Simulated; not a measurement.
## A low-energy model for Rb2NbF6 (started from the K2PtCl6 type) (Fm-3m): bands, U and J

Wanted: the parameters of a Hubbard-Kanamori model for Rb2NbF6 (started from the K2PtCl6 type) (Fm-3m).

Calculated with an electronic-structure code; non-magnetic LDA, then constrained RPA, plane waves, PAW.

The structure was built from a prototype and need not be the compound's stable phase.

## Step 1: The structure

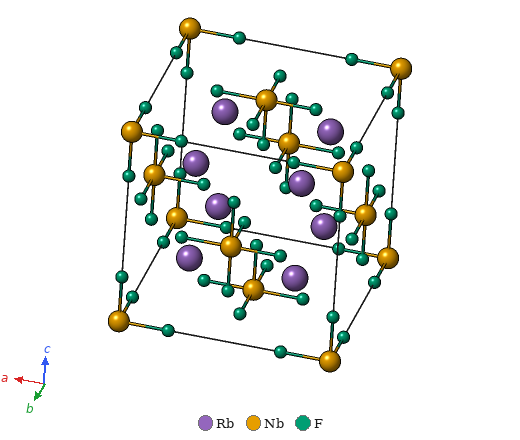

The starting structure, seen from a free direction (rubidium purple, niobium orange, fluorine teal). This picture shows the conventional cell, with its axes. Some periodic images of atoms are drawn too.

As a file:

```cif
data_structure
_symmetry_space_group_name_H-M 'Fm-3m'
_symmetry_Int_Tables_number 225
_cell_length_a 8.3793
_cell_length_b 8.3793
_cell_length_c 8.3793
_cell_angle_alpha 90.000
_cell_angle_beta 90.000
_cell_angle_gamma 90.000
_cell_volume 588.34
loop_
_atom_site_label
_atom_site_type_symbol
_atom_site_symmetry_multiplicity
_atom_site_Wyckoff_symbol
_atom_site_fract_x
_atom_site_fract_y
_atom_site_fract_z
_atom_site_occupancy
Rb1 Rb 8 c 0.75000 0.25000 0.75000 1
Nb1 Nb 4 a 0.00000 0.00000 0.00000 1
F1 F 24 e 0.73373 0.50000 0.00000 1
```

The structure was relaxed with LDA. The structure type comes from a generator and need not be one that this composition takes. The structure was generated from a model, not taken from a measurement. The runs that relaxed it are not among those shown. The program's search for lower electronic states was switched off, so nothing shows that the state found is the lowest. The default PAW set here is soft_2. Its files were made with PBE.

## Step 2: LDA bands and orbital weights

This step: DFT, LDA, plane waves, PAW.

input.yaml

```yaml
crystal:
  lattice:
    - [4.18966448, 0.0, 4.18966448]
    - [4.18966448, 4.18966448, 0.0]
    - [0.0, 4.18966448, 4.18966448]
  atoms:
    - { symbol: Rb, position: [0.25, 0.25, 0.25] }
    - { symbol: Rb, position: [0.75, 0.75, 0.75] }
    - { symbol: Nb, position: [0.0, 0.0, 0.0] }
    - { symbol: F, position: [0.2337295529, 0.2337295529, 0.7662704471] }
    - { symbol: F, position: [0.7662704471, 0.7662704471, 0.2337295529] }
    - { symbol: F, position: [0.2337295529, 0.7662704471, 0.2337295529] }
    - { symbol: F, position: [0.7662704471, 0.2337295529, 0.7662704471] }
    - { symbol: F, position: [0.7662704471, 0.2337295529, 0.2337295529] }
    - { symbol: F, position: [0.2337295529, 0.7662704471, 0.7662704471] }
kpoints:
  mp_grid: { grid: [8, 8, 8] }
  band_path:
    path:
      - [[0.0, 0.0, 0.0], [0.5, 0.0, 0.5], [0.625, 0.25, 0.625]]
      - [[0.375, 0.375, 0.75], [0.0, 0.0, 0.0], [0.5, 0.5, 0.5], [0.5, 0.25, 0.75], [0.5, 0.0, 0.5]]
    npoints: 10
hamiltonian:
  xc: lda
scf:
  occupations: { method: gaussian, width: 0.08 }
  n_extra_bands: 19
  max_iter: 150
  lower_state_search: "off"
output:
  eigenvalues: true
  forces: true
  stress: true
  fatbands: true
  write_density: true
  write_potential: true
  elf: true
  volumetric_format: npy
```

On the command line:

```
$ dft run input.yaml --threads 8 --pin off --max-ram 14745MiB --backend cpu --events-out ev --progress --plain --runs-dir out
```

Numbers of over 12 decimals in the logs are rounded to 6 here.

Output:

```text
scf.n_extra_bands = 19 over 37 filled bands (N_el = 73.0): the run solves 56 bands
Engine: dft, aarch64-unknown-linux-gnu
Pseudopotentials: kind: paw
Pseudopotential: Rb, paw, valence charge 9, recommended cutoff 420 eV (normal), Rb.paw
Pseudopotential: Nb, paw, valence charge 13, recommended cutoff 420 eV (normal), Nb.paw
Pseudopotential: F, paw, valence charge 7, recommended cutoff 420 eV (normal), F.paw
Functional definition: SPW92
  exchange = slater_x
  correlation = pw_c
Crystal: 9 atoms, lattice volume = 147.085 Å³
Basis set: ecut = 420 eV, 2891 PW (Γ)
Bands: 56, of which v1, the nominal top of the filled ones, is band 37 counted from 1 (36 counted from 0)
Symmetry: 48 space group operations
Space group: Fm-3m (ITA 225), of the structure as read, at distance tolerance 5.3e-5 Å
k-points: 29 of 512
Non-local potential: Rb, projectors of the file, l = 0: 3, l = 1: 2, l = 2: 2
Non-local potential: Nb, projectors of the file, l = 0: 3, l = 1: 2, l = 2: 2, l = 3: 1
Non-local potential: F, projectors of the file, l = 0: 2, l = 1: 2, l = 2: 1
PAW form: soft (Blöchl's): semilocal exchange-correlation on the pseudo side does not see the compensation charge
PAW frozen core: Rb, regenerated for the run's functional, and the local potential with it (the file was generated under x = pbe(κ = 0.804, μ = 0.219515), c = pbe(β = 0.066725))
PAW frozen core: Nb, regenerated for the run's functional, and the local potential with it (the file was generated under x = pbe(κ = 0.804, μ = 0.219515), c = pbe(β = 0.066725))
PAW frozen core: F, regenerated for the run's functional, and the local potential with it (the file was generated under x = pbe(κ = 0.804, μ = 0.219515), c = pbe(β = 0.066725))
PAW one-centre angular grid: Rb, 110 points (default); XC on 64 Gauss nodes
PAW one-centre angular grid: Nb, 590 points (default); XC on 64 Gauss nodes
PAW one-centre angular grid: F, 110 points (default); XC on 64 Gauss nodes
Initial density: superposition of atomic densities (neutral atoms: chi_scale 0, normalization atom), corrected by the library's trained network
Initial wavefunctions: pseudopotential atomic-orbital guess
Functional: x = slater, c = lda
SCF iter   1: F=—  HF=-15556.458111 eV  |F-HF|=—  |Δ(HF+E_count)|=         —  Δρ=1.76e-2  dr2=3.36e-1  ethr=1.77e-3  ⟨swp⟩=6.0  Hψ=7328  notcnv=0  defer=166
preconditioner: auto → LDOS  [metal: Δε(μ)=0.003 eV  Ē_g=13.632 eV  σ=0.080 eV  W_gap=0.02  n_scr=26 (ndim 8)  ℏωp=21.4 eV  f_vac=0.104  D(μ)=19.55/eV (n_scr^D=282)  β→1.0]
SCF iter   2: F=—  HF=-15556.382493 eV  |F-HF|=—  |Δ(HF+E_count)|=   7.56e-2  Δρ=6.59e-3  dr2=5.96e-2  ethr=4.60e-4  ⟨swp⟩=2.0  Hψ=2649  notcnv=0  defer=296
SCF iter   3: F=—  HF=-15556.381156 eV  |F-HF|=—  |Δ(HF+E_count)|=   1.34e-3  Δρ=5.48e-3  dr2=5.07e-2  ethr=8.17e-5  ⟨swp⟩=1.6  Hψ=1810  notcnv=0  defer=296
SCF iter   4: F=—  HF=-15556.376505 eV  |F-HF|=—  |Δ(HF+E_count)|=   4.65e-3  Δρ=3.13e-3  dr2=2.77e-2  ethr=6.95e-5  ⟨swp⟩=1.1  Hψ=1381  notcnv=0  defer=296
SCF iter   5: F=—  HF=-15556.372490 eV  |F-HF|=—  |Δ(HF+E_count)|=   4.01e-3  Δρ=2.39e-3  dr2=1.38e-2  ethr=3.79e-5  ⟨swp⟩=1.2  Hψ=1341  notcnv=0  defer=296
SCF iter   6: F=—  HF=-15556.368962 eV  |F-HF|=—  |Δ(HF+E_count)|=   3.53e-3  Δρ=6.15e-4  dr2=5.85e-4  ethr=1.88e-5  ⟨swp⟩=2.2  Hψ=1988  notcnv=0  defer=296
SCF iter   7: F=—  HF=-15556.368817 eV  |F-HF|=—  |Δ(HF+E_count)|=   1.45e-4  Δρ=8.96e-5  dr2=9.08e-6  ethr=8.02e-7  ⟨swp⟩=2.1  Hψ=2414  notcnv=0  defer=292
SCF iter   8: F=—  HF=-15556.368820 eV  |F-HF|=—  |Δ(HF+E_count)|=   2.56e-6  Δρ=1.54e-5  dr2=2.65e-7  ethr=1.24e-8  ⟨swp⟩=2.1  Hψ=2491  notcnv=0  defer=292
SCF iter   9: F=-15556.368820 eV  HF=-15556.368820 eV  |F-HF|=1.47e-9  |Δ(HF+E_count)|=   7.78e-8  Δρ=3.26e-6  dr2=1.04e-8  ethr=1.37e-10  ⟨swp⟩=15.6  Hψ=13150  notcnv=0
SCF 1 converged in 9 iterations: F = -15556.368820 eV  dr2 = 1.04e-8
  greatest PAW one-centre occupation: 0.997 electrons in one spin orbital (limit 2), on the Nb atom at site 2 (counted from 0), in its partial waves of l = 0
NSCF: frozen V_eff on 62 k-points
SCF converged after 9 iterations
Free energy (F): -15556.368820 eV
Harris-Foulkes:  -15556.368820 eV  (|F-HF|=1.47e-9)
Internal energy: -15556.304226 eV  (E = F + TS)
E sigma→0 (E₀):  -15556.336523 eV
Entropy (-TS):   -0.064594 eV (-7.177 meV/atom)
Fermi energy:    7.798264 eV
--- Per-component energies (eV) ---
  E_band       = -574.150139
  E_kinetic    = 2013.280512
  E_local      = -6263.489479  (includes V_loc(G=0)·N_el)
  E_nonlocal   = 930.756384
  E_hartree    = 2213.748161
  E_xc         = -900.687997
  E_vxc        = -1091.382454  (∫ρ·V_xc dr)
  E_paw        = -9135.886665  (= ΣΔE_a)
  E_vpaw       = -590.825871  (= ΣTr[D̂ρ^β])
  E_aug_tail   = 0.012054  (compensation charges beyond the density's cutoff)
  E_ewald      = -4415.684918
  E_core_change = 1.647723  (= ΣΔE_core)
  E_smearing   = -0.064594  (= −TS)
  E_closure    = -0.000000  (closes the sum)
  Σ components = -15556.368820   (vs F -15556.368820, Δ=0.00e0)
--- Forces (eV/Å), atoms counted from 1 ---
  atom   1  Rb    -0.00000000    -0.00000000    -0.00000000
  atom   2  Rb    -0.00000000    -0.00000000    -0.00000000
  atom   3  Nb    -0.00000000     0.00000000     0.00000000
  atom   4  F      0.00191517     0.00000000    -0.00000000
  atom   5  F     -0.00191517    -0.00000000     0.00000000
  atom   6  F      0.00000000    -0.00000000     0.00191517
  atom   7  F      0.00000000    -0.00000000    -0.00191517
  atom   8  F     -0.00000000     0.00191517    -0.00000000
  atom   9  F      0.00000000    -0.00191517     0.00000000
  max |Σ_I F_I| component: 7.95e-18 eV/Å
--- Stress (GPa, compression-positive) ---
        0.020806      -0.000000       0.000000
       -0.000000       0.020806      -0.000000
        0.000000       0.000000       0.020806
  P = ⅓ Tr σ = 0.0208 GPa (0.208 kbar)
--- Band table (eV; the first three rows and the last of 29) ---
  k-point 0: bands = [... 33 lower, 1.5550, 1.5550, 1.5550, 7.7591, 7.7591, 7.7591, 9.2640, 11.1732, ... 15 higher]
  k-point 1: bands = [... 33 lower, 1.5356, 1.5356, 1.5388, 7.7750, 7.7761, 7.7761, 9.4594, 11.2731, ... 15 higher]
  k-point 2: bands = [... 33 lower, 1.4826, 1.4826, 1.4945, 7.8129, 7.8146, 7.8146, 9.9895, 11.5127, ... 15 higher]
  k-point 28: bands = [... 33 lower, 1.2030, 1.4160, 1.4160, 7.8816, 7.8816, 7.9743, 11.2063, 11.9672, ... 15 higher]
```

The job ended after 5.5 s (8 threads of Arm Neoverse V2, shared host; peak memory 0.75 GiB; 41 s of CPU time).

Numbers from this step:

| Item | Value |
| --- | --- |
| pressure | 0.02081 GPa |

Electronic bands along the path, in eV, zero at the Fermi level:

| point | band 33 | band 34 | band 35 | band 36 | band 37 | band 38 | band 39 | band 40 |
| --- | --- | --- | --- | --- | --- | --- | --- | --- |
| Γ | -6.44 | -6.24 | -6.24 | -6.24 | -0.04 | -0.04 | -0.04 | 1.47 |
| X | -6.58 | -6.57 | -6.57 | -6.26 | 0.00 | 0.18 | 0.18 | 3.19 |
| U | -6.54 | -6.52 | -6.51 | -6.32 | 0.04 | 0.15 | 0.15 | 3.38 |
| jump to K | -6.54 | -6.52 | -6.51 | -6.32 | 0.04 | 0.15 | 0.15 | 3.38 |
| Γ | -6.44 | -6.24 | -6.24 | -6.24 | -0.04 | -0.04 | -0.04 | 1.47 |
| L | -6.47 | -6.43 | -6.43 | -6.38 | 0.07 | 0.07 | 0.07 | 3.56 |
| W | -6.62 | -6.60 | -6.38 | -6.38 | 0.08 | 0.08 | 0.18 | 3.41 |
| X | -6.58 | -6.57 | -6.57 | -6.26 | 0.00 | 0.18 | 0.18 | 3.19 |

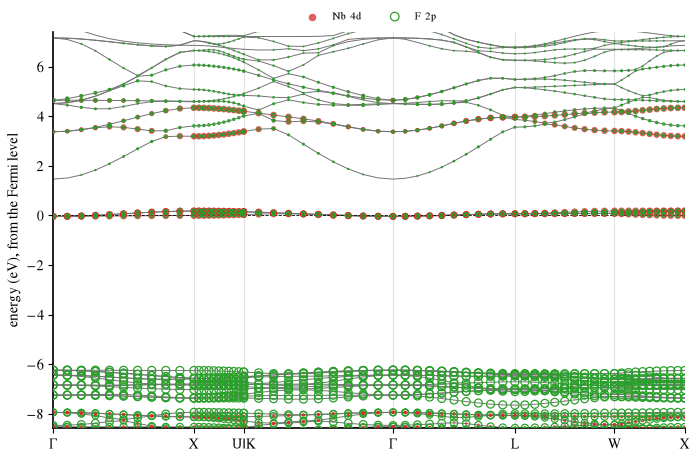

Electronic bands along the path; dots are coloured as in the legend, and their area grows with the weight.

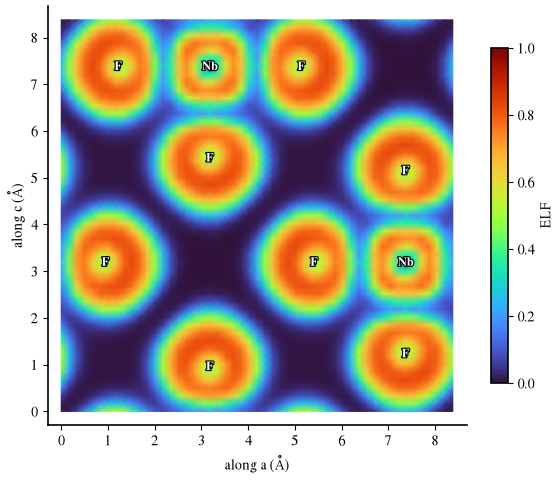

ELF in the ac plane of the conventional cell at fractional y = 0.000, with atoms of Nb and F within 0.2 Å of it. It is the smooth field of the valence electrons, not physical close to the nuclei. The map starts off the cell's origin, so that atoms lie inside it.

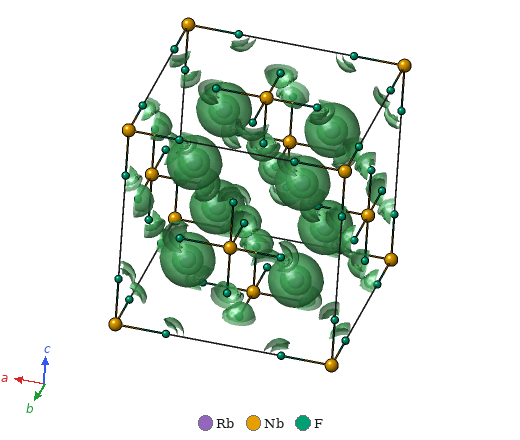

Surface of ELF = 0.8.

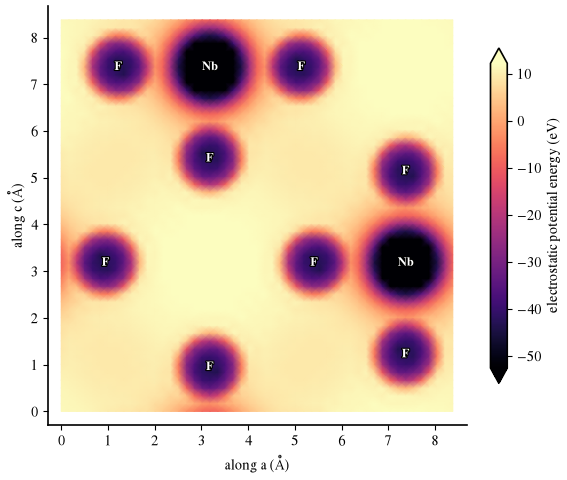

Electrostatic potential energy in the ac plane of the conventional cell at fractional y = 0.000, with atoms of Nb and F within 0.2 Å of it. With pseudopotentials it is smooth inside the atoms' cores, unlike the true potential. The map starts off the cell's origin, so that atoms lie inside it.

## Step 3: Constrained RPA: Nb t2g, bands v1 to c2, 4×4×4 mesh, medium accuracy

Constrained RPA screens the interaction with every transition except those inside the target bands, which a later many-body model would treat itself.

This step: constrained RPA on LDA, plane waves, PAW.

input.yaml, the sections that differ from step 2:

```yaml
kpoints:
  mp_grid: { grid: [8, 8, 8] }
output:
  crpa:
    kmesh: [4, 4, 4]
    target_bands: [v1, c2]
    projections: [{ species: Nb, l: d, shell: 4, orbitals: [dxz, dyz, dxy] }]
  local_orbitals:
    kmesh: [8, 8, 8]
    orbitals: [{ species: Nb, l: d, shell: 4, orbitals: [dxz, dyz, dxy] }]
    window: { bands: [v1, c2] }
    seedname: lo
# crystal, hamiltonian, scf: as in step 2
```

Output:

```text
[...]
Crystal: 9 atoms, lattice volume = 147.085 Å³
Basis set: ecut = 420 eV, 2891 PW (Γ)
Bands: 56, of which v1, the nominal top of the filled ones, is band 37 counted from 1 (36 counted from 0)
Symmetry: 48 space group operations
[...]
k-points: 29 of 512
[...]
SCF iter   1: F=—  HF=-15556.458114 eV  |F-HF|=—  |Δ(HF+E_count)|=         —  Δρ=1.76e-2  dr2=3.36e-1  ethr=1.77e-3  ⟨swp⟩=6.0  Hψ=7328  notcnv=0  defer=166
[...]
SCF iter   9: F=-15556.368820 eV  HF=-15556.368820 eV  |F-HF|=1.40e-9  |Δ(HF+E_count)|=   7.74e-8  Δρ=3.31e-6  dr2=1.06e-8  ethr=1.37e-10  ⟨swp⟩=9.5  Hψ=6827  notcnv=0
SCF 1 converged in 9 iterations: F = -15556.368820 eV  dr2 = 1.06e-8
[...]
NSCF: frozen V_eff on 32 k-points
[...]
cRPA screening: q 1/64
cRPA screening: q 2/64
cRPA screening: q 10/64 (q-point 3)
cRPA screening: q 14/64 (q-point 6)
cRPA screening: q 20/64 (q-point 7)
cRPA screening: q 44/64 (q-point 8)
cRPA screening: q 56/64 (q-point 11)
cRPA screening: q 59/64 (q-point 28)
SCF converged after 9 iterations
Free energy (F): -15556.368820 eV
[...]
Internal energy: -15556.304226 eV  (E = F + TS)
E sigma→0 (E₀):  -15556.336523 eV
Entropy (-TS):   -0.064594 eV (-7.177 meV/atom)
Fermi energy:    7.798264 eV
[...]
--- Band table (eV; the first three rows and the last of 29) ---
  k-point 0: bands = [... 33 lower, 1.5550, 1.5550, 1.5550, 7.7591, 7.7591, 7.7591, 9.2640, 11.1732, ... 15 higher]
  k-point 1: bands = [... 33 lower, 1.5356, 1.5356, 1.5388, 7.7750, 7.7761, 7.7761, 9.4594, 11.2731, ... 15 higher]
  k-point 2: bands = [... 33 lower, 1.4826, 1.4826, 1.4945, 7.8129, 7.8146, 7.8146, 9.9895, 11.5127, ... 15 higher]
  k-point 28: bands = [... 33 lower, 1.2030, 1.4160, 1.4160, 7.8816, 7.8816, 7.9743, 11.2063, 11.9672, ... 15 higher]
--- cRPA (band scheme, projected local orbitals): target bands 37..39 (1-based), 3 Wannier function(s), 4×4×4 mesh, 78 bands' worth read of 83 solved, ecut_chi 136.0 eV, v(q+G=0) probe_charge, pair densities all_electron ---
  bands read: the sum over 78 bands ends inside a degenerate multiplet in 9 slots, whose members it reads at an even weight; the widest, k=0: bands 77 to 79 (counted from 1) at 2/3 each
  χ-basis size per q: N_G = 524..544
  window electrons = 1.0000, filled by tetrahedron_uncorrected; constrained ε̄⁻¹(q = 0, 0) head = 0.444692; min gauge Gram eig = 0.7360
  Kanamori averages over each shell's own Wannier functions (sites counted from 0, functions from 1):
    Site 2, 4D, 3 of 5 d orbitals (Wannier functions 1, 2, 3; wannier90's mr 2, 3, 5):
      screened: U = 5.5460 eV, U' = 4.8328 eV, J = 0.3379 eV
      screened, to within: U = 2.2e-2 eV, U' = 2.2e-2 eV, J = 7.3e-4 eV
      bare: V = 12.3279 eV, V' = 11.3314 eV, J = 0.4584 eV
  Hermiticity witness max|P − P†| over intra, direct and exchange elements: 8.88e-15 eV (screened), 2.85e-25 eV (bare)
  Reality witness max|Im| over intra, direct and exchange elements: 4.79e-20 eV (screened), 1.33e-19 eV (bare)
```

Run time: 47 s. Hardware: 8 threads; peak memory 1.2 GiB.

Numbers from this step:

```yaml
u: 5.546 eV
u_prime_inter_orbital: 4.833 eV
j: 0.3379 eV
bare_v: 12.33 eV
bare_j: 0.4584 eV
stated_bound_on_u: 0.02146 eV
u_over_bare_v: 0.4499
electrons_in_the_window: 1.000
head_of_the_constrained_inverse_dielectric_matrix: 0.4447
least_eigenvalue_of_the_projection_s_overlap: 0.7360
target_functions: 3
bands_in_the_sums: 78
r_m_s_miss_of_the_model_bands: 3.07e-5 eV
width_of_the_target_bands: 0.2154 eV
weight_of_the_projected_orbitals_in_the_window: 0.7527
```

On the Nb t2g shell, screening brings the on-site interaction from 12.3 eV down to U = 5.55 eV.

Kanamori averages over each shell's functions. Crpa shells, by row:

| site | element | shell | orbitals | U (eV) | U' (eV) | J (eV) | bare V (eV) | bare V' (eV) | bare J (eV) | bound on U (eV) |
| --- | --- | --- | --- | --- | --- | --- | --- | --- | --- | --- |
| 3 | Nb | 4D | 3 | 5.546 | 4.833 | 0.3379 | 12.33 | 11.33 | 0.4584 | 0.02146 |

Density-density elements U_iijj, eV. U matrix, by row:

| orbital | Nb3 dxz | Nb3 dyz | Nb3 dxy |
| --- | --- | --- | --- |
| Nb3 dxz | 5.546 | 4.833 | 4.833 |
| Nb3 dyz | 4.833 | 5.546 | 4.833 |
| Nb3 dxy | 4.833 | 4.833 | 5.546 |

Exchange elements U_ijji, eV. J matrix, by row:

| orbital | Nb3 dxz | Nb3 dyz | Nb3 dxy |
| --- | --- | --- | --- |
| Nb3 dxz | - | 0.338 | 0.338 |
| Nb3 dyz | 0.338 | - | 0.338 |
| Nb3 dxy | 0.338 | 0.338 | - |

Projected local orbitals of the target window. Electronic bands along the path, in eV, zero at the Fermi level; # counts the bands kept:

| point | #1 | #2 | #3 |
| --- | --- | --- | --- |
| Γ | -0.04 | -0.04 | -0.04 |
| X | 0.00 | 0.18 | 0.18 |
| U | 0.04 | 0.15 | 0.15 |
| jump to K | 0.04 | 0.15 | 0.15 |
| Γ | -0.04 | -0.04 | -0.04 |
| L | 0.07 | 0.07 | 0.07 |
| W | 0.08 | 0.08 | 0.18 |
| X | 0.00 | 0.18 | 0.18 |

The same for Kohn-Sham, solved directly:

| point | #1 | #2 | #3 |
| --- | --- | --- | --- |
| Γ | -0.04 | -0.04 | -0.04 |
| X | 0.00 | 0.18 | 0.18 |
| U | 0.04 | 0.15 | 0.15 |
| K | 0.04 | 0.15 | 0.15 |
| Γ | -0.04 | -0.04 | -0.04 |
| L | 0.07 | 0.07 | 0.07 |
| W | 0.08 | 0.08 | 0.18 |
| X | 0.00 | 0.18 | 0.18 |

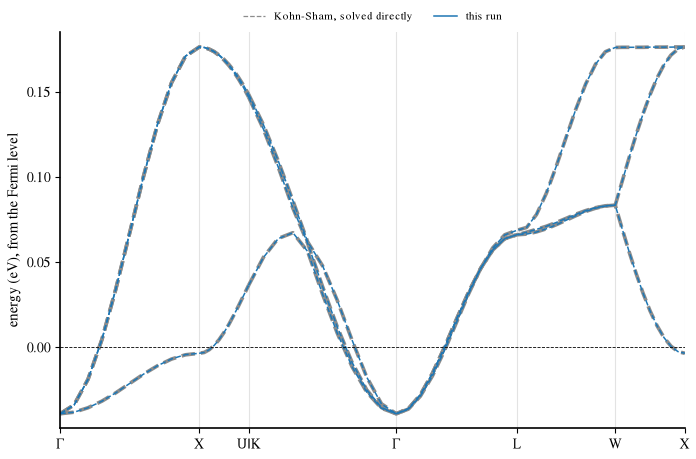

Electronic bands along the path; dashed: Kohn-Sham, solved directly.

Onsite levels, by row:

| orbital | level less Fermi level (eV) |
| --- | --- |
| Nb3 dxz | 0.0737 |
| Nb3 dyz | 0.0737 |
| Nb3 dxy | 0.0737 |

Largest distinct elements between sites. Hoppings, by row:

| from | to | cell | distance (Å) | t (eV) |
| --- | --- | --- | --- | --- |
| Nb3 dxz | Nb3 dxz | 1 0 0 | 5.925 | -0.0247 |
| Nb3 dxy | Nb3 dxy | 0 1 -1 | 5.925 | -0.0021 |
| Nb3 dxy | Nb3 dxy | 1 1 -1 | 8.379 | 0.0014 |
| Nb3 dyz | Nb3 dyz | 0 0 2 | 11.85 | -4.00e-4 |
| Nb3 dyz | Nb3 dxy | 0 1 1 | 10.26 | 2.00e-4 |
| Nb3 dxy | Nb3 dyz | 1 0 0 | 5.925 | 2.00e-4 |
| Nb3 dxz | Nb3 dxz | -1 1 1 | 8.379 | 0 |
| Nb3 dxy | Nb3 dxy | -2 -1 1 | 13.25 | 0 |
| Nb3 dxy | Nb3 dxy | -2 -2 2 | 16.76 | 0 |
| Nb3 dyz | Nb3 dyz | 0 0 -3 | 17.77 | 0 |
| Nb3 dxy | Nb3 dxy | -3 1 3 | 18.74 | 0 |
| Nb3 dyz | Nb3 dyz | 3 -1 -1 | 14.51 | 0 |

(Part 1 of 2 ends here.)

[Paths, hosts, dates, memory and timing lines, banners, echoed tables and standing remarks are left out of the program output.]

[Logs are printed without paths, hosts, clocks, repeated set-up lines and the standing remarks that a program may print on its own settings, such as how far it seeks lower states.]

[Runs of the session that timed out or met a known fault of the program may be left out.]

[Hosts, paths, dates, database ids (printed as entryN), source tags and the programs' standing remarks are cut or masked in the printed files.]
